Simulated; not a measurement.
## ScTaB4 (TaScB4, AlB2-type layers in turn): phonon-mediated transition temperature

What Tc do the phonons of ScTaB4 (TaScB4, AlB2-type layers in turn) give, and how does it depend on μ*? The cell shown first is a relaxed one, from steps not shown here.

Calculated with an electronic-structure code; DFT PBE, scalar-relativistic, plane waves, PAW.

The structure was built from a prototype and need not be the compound's stable phase.

### Step 1. The cell after earlier relaxation steps

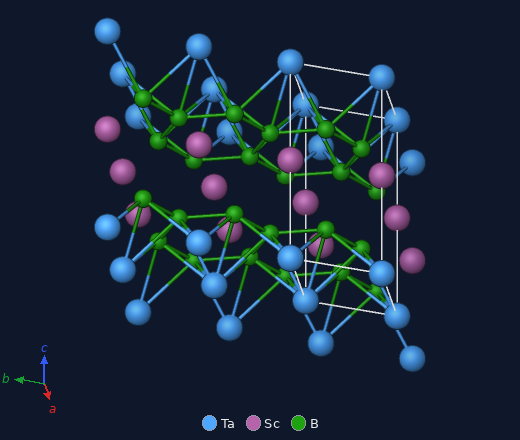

The starting structure, seen from a free direction (tantalum blue, scandium purple, boron green). 2×3×1 cells are drawn. Some periodic images of atoms are drawn too.

### Step 2. Coupling and resistivity: q 3×3×1, k 9×9×3, scattering 12×12×8

The run that gives the couplings also evaluates McMillan's and Allen and Dynes's formulas and, where asked, the Eliashberg equations, over a range of μ*.

Contents of input.yaml:

```yaml
crystal:
  lattice:
    - [3.0901812247, 0.0, 0.0]
    - [-1.5450906124, 2.6761754429, 0.0]
    - [0.0, 0.0, 6.88424851]
  atoms:
    - { symbol: Ta, position: [0.0, 0.0, 0.0] }
    - { symbol: Sc, position: [0.0, 0.0, 0.5] }
    - { symbol: B, position: [0.3333333333, 0.6666666667, 0.2446624617] }
    - { symbol: B, position: [0.6666666667, 0.3333333333, 0.2446624617] }
    - { symbol: B, position: [0.3333333333, 0.6666666667, 0.7553375383] }
    - { symbol: B, position: [0.6666666667, 0.3333333333, 0.7553375383] }
kpoints:
  mp_grid: { grid: [9, 9, 3] }
hamiltonian:
  xc: pbe
scf:
  occupations: { method: methfessel_paxton, width: 0.2 }
output:
  eigenvalues: true
phonons:
  method: dfpt
  qmesh: [3, 3, 1]
  temperatures: { t_max: 1000, t_step: 50 }
  qpath:
    path:
      - [[0.0, 0.0, 0.0], [0.5, 0.0, 0.0], [0.33333333, 0.33333333, 0.0], [0.0, 0.0, 0.0], [0.0, 0.0, 0.5], [0.5, 0.0, 0.5], [0.33333333, 0.33333333, 0.5], [0.0, 0.0, 0.5]]
      - [[0.5, 0.0, 0.5], [0.5, 0.0, 0.0]]
      - [[0.33333333, 0.33333333, 0.5], [0.33333333, 0.33333333, 0.0]]
    npoints: 10
  electrical_resistivity:
    mesh: [12, 12, 8]
    temperatures: [20.0, 50.0, 77.0, 100.0, 150.0, 200.0, 300.0, 400.0, 600.0, 800.0]
  superconductivity: { mesh: [12, 12, 8] }
```

On the command line:

```
$ dft run input.yaml --threads 4 --pin off --max-ram 16384MiB --backend cpu --events-out ev --progress --plain --runs-dir out
```

Numbers of over 12 decimals in the logs are rounded to 6 here.

Output:

```text
Engine: dft, aarch64-unknown-linux-gnu
Pseudopotentials: kind: paw
Pseudopotential: Ta, paw, valence charge 13, recommended cutoff 420 eV (normal), Ta.paw
Pseudopotential: Sc, paw, valence charge 11, recommended cutoff 420 eV (normal), Sc.paw
Pseudopotential: B, paw, valence charge 3, recommended cutoff 420 eV (normal), B.paw
Functional definition: PBE
  parameter kappa = 0.804
  parameter beta = 0.066725
  exchange = pbe_x(kappa = kappa, mu = beta*pi^2/3)
  correlation = pbe_c(beta = beta)
Crystal: 6 atoms, lattice volume = 56.932 Å³
Basis set: ecut = 420 eV, 1115 PW (Γ), exchange–correlation on 48×48×96 points (8 copies of the dense FFT grid, shifted against one another)
Bands: 24, of which v1, the nominal top of the filled ones, is band 18 counted from 1 (17 counted from 0)
Symmetry: 24 space group operations
k-points: 24 of 243
Non-local potential: Ta, projectors of the file, l = 0: 3, l = 1: 2, l = 2: 2, l = 3: 1
Non-local potential: Sc, projectors of the file, l = 0: 3, l = 1: 2, l = 2: 3, l = 3: 1
Non-local potential: B, projectors of the file, l = 0: 2, l = 1: 2, l = 2: 1
PAW form: soft (Blöchl's): semilocal exchange-correlation on the pseudo side does not see the compensation charge
PAW one-centre angular grid: Ta, 590 points (default); XC on 64 Gauss nodes
PAW one-centre angular grid: Sc, 590 points (default); XC on 64 Gauss nodes
PAW one-centre angular grid: B, 110 points (default); XC on 64 Gauss nodes
Initial density: superposition of atomic densities (neutral atoms: chi_scale 0, normalization atom), corrected by the library's trained network
Initial wavefunctions: pseudopotential atomic-orbital guess
Functional: x = pbe(κ = 0.804, μ = 0.219515), c = pbe(β = 0.066725)
SCF iter   1: F=—  HF=-12697.093729 eV  |F-HF|=—  |Δ(HF+E_count)|=         —  Δρ=1.02e-2  dr2=4.49e-1  ethr=1.77e-3  ⟨swp⟩=5.0  Hψ=2489  notcnv=0
preconditioner: auto → Resta (q_TF=auto, 2.528 Å⁻¹)  ε∞=7.8  [insulator: Δε(μ)=0.146 eV  Ē_g=8.449 eV  σ=0.200 eV  W_gap=0.57  n_scr=22 (ndim 8)  ℏωp=22.0 eV  f_vac=0.000  D(μ)=1.23/eV (n_scr^D=4)  ε∞_Penn≈7.8]
SCF iter   2: F=—  HF=-12697.054378 eV  |F-HF|=—  |Δ(HF+E_count)|=   3.94e-2  S|Δr|=    0.00e0  Δρ=4.72e-3  dr2=9.38e-2  ethr=1.25e-3  ⟨swp⟩=1.0  Hψ=768  notcnv=0
preconditioner: auto → Kerker (q_TF=auto, 2.528 Å⁻¹)  [metal: Δε(μ)=0.047 eV  Ē_g=8.489 eV  σ=0.200 eV  W_gap=0.19  n_scr=22 (ndim 8)  ℏωp=22.0 eV  f_vac=0.000  D(μ)=1.36/eV (n_scr^D=4)]
SCF iter   3: F=—  HF=-12697.043519 eV  |F-HF|=—  |Δ(HF+E_count)|=   1.09e-2  S|Δr|=    0.00e0  Δρ=5.29e-4  dr2=1.58e-4  ethr=2.61e-4  ⟨swp⟩=1.9  Hψ=594  notcnv=0
SCF iter   4: F=—  HF=-12697.043463 eV  |F-HF|=—  |Δ(HF+E_count)|=   5.64e-5  S|Δr|=    0.00e0  Δρ=8.56e-5  dr2=5.56e-6  ethr=4.38e-7  ⟨swp⟩=2.0  Hψ=769  notcnv=0
SCF iter   5: F=—  HF=-12697.043461 eV  |F-HF|=—  |Δ(HF+E_count)|=   2.08e-6  S|Δr|=    0.00e0  Δρ=1.74e-5  dr2=2.64e-7  ethr=1.54e-8  ⟨swp⟩=2.5  Hψ=802  notcnv=0
SCF iter   6: F=—  HF=-12697.043462 eV  |F-HF|=—  |Δ(HF+E_count)|=   8.10e-7  S|Δr|=    0.00e0  Δρ=3.60e-6  dr2=1.06e-8  ethr=7.34e-10  ⟨swp⟩=2.5  Hψ=897  notcnv=0  defer=1
SCF iter   7: F=—  HF=-12697.043462 eV  |F-HF|=—  |Δ(HF+E_count)|=   2.72e-9  S|Δr|=    0.00e0  Δρ=7.11e-7  dr2=2.51e-10  ethr=2.95e-11  ⟨swp⟩=2.2  Hψ=788  notcnv=0  defer=1
SCF iter   8: F=—  HF=-12697.043462 eV  |F-HF|=—  |Δ(HF+E_count)|=  1.64e-11  S|Δr|=    0.00e0  Δρ=1.30e-7  dr2=1.21e-11  ethr=1.00e-12  ⟨swp⟩=10.2  Hψ=2949  notcnv=0
SCF iter   9: F=-12697.043462 eV  HF=-12697.043462 eV  |F-HF|=1.82e-12  |Δ(HF+E_count)|=  1.82e-12  S|Δr|=    0.00e0  Δρ=2.18e-8  dr2=6.63e-13  ethr=1.00e-12  ⟨swp⟩=5.0  Hψ=2114  notcnv=0
SCF 1 converged in 9 iterations: F = -12697.043462 eV  dr2 = 6.63e-13
  greatest PAW one-centre occupation: 0.999 electrons in one spin orbital (limit 2), on the Ta atom at site 0 (counted from 0), in its partial waves of l = 0
phonons: the bands overlap, so this run is a metal and interpolates without the dipole-dipole term. If the crystal is really an insulator or semiconductor, its LO-TO splitting is missing
NSCF: frozen V_eff on 24 k-points
NSCF: frozen V_eff on 70 k-points
DFPT response loops at q = (0, 0, 0) (fractional): preconditioner auto → Kerker (q_TF=auto, 2.528 Å⁻¹) (partly filled bands, converged f_vac=0.000); β = 1.00, the filter's whole step (`scf.mixing.beta` (0.50) is not read by the response loops under this deck's `scf.mixing.preconditioner`; to damp them name `kerker` or `kerker_dos`, under which they read `scf.mixing.beta`, and type it under 1.00, their step now; both keys bind the ground state too); Broyden in place of MSR1
NSCF: frozen V_eff on 270 k-points
DFPT response loops at q = (0, 0.333333, 0) (fractional): mixed as the last ones told, above
NSCF: frozen V_eff on 252 k-points
DFPT response loops at q = (0.333333, 0.333333, 0) (fractional): mixed as the last ones told, above
SCF iter   1: F=—  HF=-12697.093729 eV  |F-HF|=—  |Δ(HF+E_count)|=         —  Δρ=1.02e-2  dr2=4.49e-1  ethr=1.77e-3  ⟨swp⟩=5.0  Hψ=2489  notcnv=0
SCF iter   2: F=—  HF=-12697.054378 eV  |F-HF|=—  |Δ(HF+E_count)|=   3.94e-2  S|Δr|=    0.00e0  Δρ=4.72e-3  dr2=9.38e-2  ethr=1.25e-3  ⟨swp⟩=1.0  Hψ=768  notcnv=0
SCF iter   3: F=—  HF=-12697.043519 eV  |F-HF|=—  |Δ(HF+E_count)|=   1.09e-2  S|Δr|=    0.00e0  Δρ=5.29e-4  dr2=1.58e-4  ethr=2.61e-4  ⟨swp⟩=1.9  Hψ=594  notcnv=0
SCF iter   4: F=—  HF=-12697.043463 eV  |F-HF|=—  |Δ(HF+E_count)|=   5.64e-5  S|Δr|=    0.00e0  Δρ=8.56e-5  dr2=5.56e-6  ethr=4.38e-7  ⟨swp⟩=2.0  Hψ=769  notcnv=0
SCF iter   5: F=—  HF=-12697.043461 eV  |F-HF|=—  |Δ(HF+E_count)|=   2.08e-6  S|Δr|=    0.00e0  Δρ=1.74e-5  dr2=2.64e-7  ethr=1.54e-8  ⟨swp⟩=2.5  Hψ=802  notcnv=0
SCF iter   6: F=—  HF=-12697.043462 eV  |F-HF|=—  |Δ(HF+E_count)|=   8.10e-7  S|Δr|=    0.00e0  Δρ=3.60e-6  dr2=1.06e-8  ethr=7.34e-10  ⟨swp⟩=2.5  Hψ=897  notcnv=0  defer=1
SCF iter   7: F=—  HF=-12697.043462 eV  |F-HF|=—  |Δ(HF+E_count)|=   2.72e-9  S|Δr|=    0.00e0  Δρ=7.11e-7  dr2=2.51e-10  ethr=2.95e-11  ⟨swp⟩=2.2  Hψ=788  notcnv=0  defer=1
SCF iter   8: F=—  HF=-12697.043462 eV  |F-HF|=—  |Δ(HF+E_count)|=  1.46e-11  S|Δr|=    0.00e0  Δρ=1.30e-7  dr2=1.21e-11  ethr=1.00e-12  ⟨swp⟩=3.0  Hψ=1482  notcnv=0
SCF iter   9: F=-12697.043462 eV  HF=-12697.043462 eV  |F-HF|=0.00e0  |Δ(HF+E_count)|=  1.82e-12  S|Δr|=    0.00e0  Δρ=2.15e-8  dr2=6.45e-13  ethr=1.00e-12  ⟨swp⟩=2.0  Hψ=1083  notcnv=0
SCF 2 converged in 9 iterations: F = -12697.043462 eV  dr2 = 6.45e-13
NSCF: frozen V_eff on 95 k-points
SCF converged after 9 iterations
[...]
150.00      2.2269e0              no      1.8704e0      1.8704e0      2.9398e0        2.5101e0          2.2705e0
    200.00      3.9851e0              no      3.3184e0      3.3184e0      5.3186e0        4.3714e0          4.0329e0
    300.00      8.2455e0              no      6.7822e0      6.7822e0      1.1172e1        8.7475e0          8.2760e0
    400.00      1.2832e1              no      1.0472e1      1.0472e1      1.7551e1        1.3419e1          1.2832e1
    600.00      2.1934e1              no      1.7656e1      1.7656e1      3.0490e1        2.2877e1          2.1864e1
    800.00      3.0766e1              no      2.4436e1      2.4436e1      4.3425e1        3.2344e1          3.0611e1
  mean free path at 20 K (of a tensor a third of its trace): 551159 nm by what each carries, 393757 by the Fermi surface alone
  Hall coefficient in a weak field at 20 K (a third of the trace): -1.848e-9 m³/C (how far it moves between the two finest meshes is not known); by each state's relaxation time: -1.961e-9 m³/C; by a constant relaxation time: -1.453e-9 m³/C
  mean free path at 50 K (of a tensor a third of its trace): 3383 nm by what each carries, 2647 by the Fermi surface alone
  Hall coefficient in a weak field at 50 K (a third of the trace): -1.749e-9 m³/C (how far it moves between the two finest meshes is not known); by each state's relaxation time: -1.837e-9 m³/C; by a constant relaxation time: -1.460e-9 m³/C
  mean free path at 77 K (of a tensor a third of its trace): 672 nm by what each carries, 553 by the Fermi surface alone
  Hall coefficient in a weak field at 77 K (a third of the trace): -1.586e-9 m³/C (how far it moves between the two finest meshes is not known); by each state's relaxation time: -1.647e-9 m³/C; by a constant relaxation time: -1.465e-9 m³/C
  mean free path at 100 K (of a tensor a third of its trace): 317 nm by what each carries, 270 by the Fermi surface alone
  Hall coefficient in a weak field at 100 K (a third of the trace): -1.528e-9 m³/C (how far it moves between the two finest meshes is not known); by each state's relaxation time: -1.573e-9 m³/C; by a constant relaxation time: -1.467e-9 m³/C
  mean free path at 150 K (of a tensor a third of its trace): 121 nm by what each carries, 107 by the Fermi surface alone
  Hall coefficient in a weak field at 150 K (a third of the trace): -1.495e-9 m³/C (how far it moves between the two finest meshes is not known); by each state's relaxation time: -1.518e-9 m³/C; by a constant relaxation time: -1.470e-9 m³/C
  mean free path at 200 K (of a tensor a third of its trace): 66.3 nm by what each carries, 60.0 by the Fermi surface alone
  Hall coefficient in a weak field at 200 K (a third of the trace): -1.488e-9 m³/C (how far it moves between the two finest meshes is not known); by each state's relaxation time: -1.497e-9 m³/C; by a constant relaxation time: -1.470e-9 m³/C
  mean free path at 300 K (of a tensor a third of its trace): 31.4 nm by what each carries, 29.1 by the Fermi surface alone
  Hall coefficient in a weak field at 300 K (a third of the trace): -1.479e-9 m³/C (how far it moves between the two finest meshes is not known); by each state's relaxation time: -1.475e-9 m³/C; by a constant relaxation time: -1.474e-9 m³/C
  mean free path at 400 K (of a tensor a third of its trace): 20.0 nm by what each carries, 18.7 by the Fermi surface alone
  Hall coefficient in a weak field at 400 K (a third of the trace): -1.486e-9 m³/C (how far it moves between the two finest meshes is not known); by each state's relaxation time: -1.476e-9 m³/C; by a constant relaxation time: -1.480e-9 m³/C
  mean free path at 600 K (of a tensor a third of its trace): 11.7 nm by what each carries, 11.0 by the Fermi surface alone
  Hall coefficient in a weak field at 600 K (a third of the trace): -1.539e-9 m³/C (how far it moves between the two finest meshes is not known); by each state's relaxation time: -1.521e-9 m³/C; by a constant relaxation time: -1.495e-9 m³/C
  mean free path at 800 K (of a tensor a third of its trace): 8.45 nm by what each carries, 7.89 by the Fermi surface alone
  Hall coefficient in a weak field at 800 K (a third of the trace): -1.594e-9 m³/C (how far it moves between the two finest meshes is not known); by each state's relaxation time: -1.571e-9 m³/C; by a constant relaxation time: -1.499e-9 m³/C
  the resistivity times a path that all electrons share, by the Fermi surface of the deck's mesh alone (a third of the trace): 2.387e-15 Ω·m²
  not converged in the mesh (λ; λ_tr; the resistivity at 20 K by 58.83 %; the resistivity at 50 K by 43.41 %; the resistivity at 77 K by 41.59 %; the resistivity at 100 K by 42.60 %; the resistivity at 150 K by 46.09 %; the resistivity at 200 K by 47.57 %; the resistivity at 300 K by 46.46 %; the resistivity at 400 K by 43.59 %; the resistivity at 600 K by 36.95 %; the resistivity at 800 K by 29.57 %): between neighb [...]
  vibrations of 9 cells: unjudged by the run; compare a larger repeat
  the changes of the potential over all sites missed a rigid shift's by 0.00 % (the site terms' by 0.04 %)
  between the force constants' wavevectors the phonons are obtained by Fourier interpolation alone: along a vector of fewer than three repeats the shortest translation of the supercell is 6.884 Å, and under 7.500 Å the phonon self-energy is left out by default: enlarge phonons.supercell (under dfpt, phonons.qmesh)
--- Superconductivity: potentials and phonons of a 3×3×1 supercell ---
           mesh         λ    ħω_log (meV)  μ* declared at (meV)
        12×12×8    0.1496          41.414               57.347
          6×6×4    0.1556          45.179               62.477
  λ by the species' shares of the modes' patterns: Ta 0.0523, Sc 0.0240, B 0.0733
  with the Fermi level up to 102.7 meV (the hardest mode) off, states and modes as they are: density of states 0.2965 to 0.4881 /eV of one spin and cell, λ 0.1274 to 0.2124
  transition temperature on the deck's mesh (K), isotropic and anisotropic, restricted to the Fermi surface (FSR) and over the full bandwidth (FBW), and the last with the density of states resolved in a narrower window:
        μ*   McMillan   Allen–Dynes      iso. FSR      iso. FBW    aniso. FSR    aniso. FBW  narrow window
      0.08      0.000         0.000    none_found    none_found    none_found    none_found     none_found
      0.10      0.000         0.000    none_found    none_found    none_found    none_found     none_found
      0.12      0.000         0.000    none_found    none_found    none_found    none_found     none_found
      0.13      0.000         0.000    none_found    none_found    none_found    none_found     none_found
      0.14          -             -    none_found    none_found    none_found    none_found     none_found
      0.16          -             -    none_found    none_found    none_found    none_found     none_found
      0.20          -             -    none_found    none_found    none_found    none_found     none_found
  none_found: no transition down to 0.1 K
  isotope coefficients −∂ln Tc/∂ln M under μ* = 0.13, the force constants as they are, of the isotropic transitions restricted to the Fermi surface and over the full bandwidth: Ta - and -, Sc - and -, B - and -
  not converged in the mesh (λ): between neighbouring meshes, the two finest first, λ moves by 3.98 % and the anisotropic transition temperature over the full bandwidth at μ* = 0.13 by nothing (neither mesh has one); converged means that the two finest part by at most 2.00 % and 5.00 %
  vibrations of 9 cells: unjudged by the run; compare a larger repeat
  the changes of the potential over all sites missed a rigid shift's by 0.00 % (the site terms' by 0.04 %)
  between the force constants' wavevectors the phonons are obtained by Fourier interpolation alone: along a vector of fewer than three repeats the shortest translation of the supercell is 6.884 Å, and under 7.500 Å the phonon self-energy is left out by default: enlarge phonons.supercell (under dfpt, phonons.qmesh)
[key lines of the parts left out:]
Free energy (F): -12697.043462 eV
Fermi energy:    16.027809 eV
```

It took 1.8 min on 4 threads of Arm Neoverse V1, shared host; peak memory 0.91 GiB; 6.6 min of CPU time.

The column dr2 measures how far the density is from self-consistency, as an energy; F and HF (Harris–Foulkes) agree once it is small.

Numbers from this step:

| Item | Value |
| --- | --- |
| volume per atom | 9.489 Å³ |
| metallic on mesh | yes |
| gap on the k-mesh | 0 eV |
| zero point energy | 0.5538 eV/cell |
| share of imaginary modes in the plain interpolation between solved wavevectors | 0 |
| highest frequency, solved or plainly interpolated | 828.3 cm⁻¹ |
| Debye temperature (second moment) | 1011 K |
| resistivity at 300 K | 8.246 μΩ cm, mean of the axes |
| coupling constant λ | 0.1496 |
| density of states at the Fermi level | 0.3409 states/eV a spin and cell |
| log mean phonon energy ħω_log | 41.41 meV |
| transport coupling constant λ_tr | 0.1539, 0.1539, 0.1592 (xx, yy, zz) |
| Drude plasma energy | 4.446, 4.446, 3.504 eV (xx, yy, zz) |
| resistivity times mean free path | 20.03, 20.03, 31.54 × 10⁻¹⁶ Ω m² (xx, yy, zz) |
| second-moment phonon energy ħω₂ | 57.35 meV |

An empty cell: under 1 mK by a formula, or no transition down to the floor of the Eliashberg search. Transition temperatures:

| μ* | McMillan Tc (K) | Allen–Dynes Tc (K) |
| --- | --- | --- |
| 0.08 | - | - |
| 0.1 | - | - |
| 0.12 | - | - |
| 0.13 | - | - |
| 0.14 | - | - |
| 0.16 | - | - |
| 0.2 | - | - |

(Part 1 of 2 ends here.)

[Logs are printed without paths, hosts, clocks, repeated set-up lines and the standing remarks that a program may print on its own settings, such as how far it seeks lower states.]

[Hosts, paths, dates, database ids (printed as entryN), source tags and the programs' standing remarks are cut or masked in the printed files.]
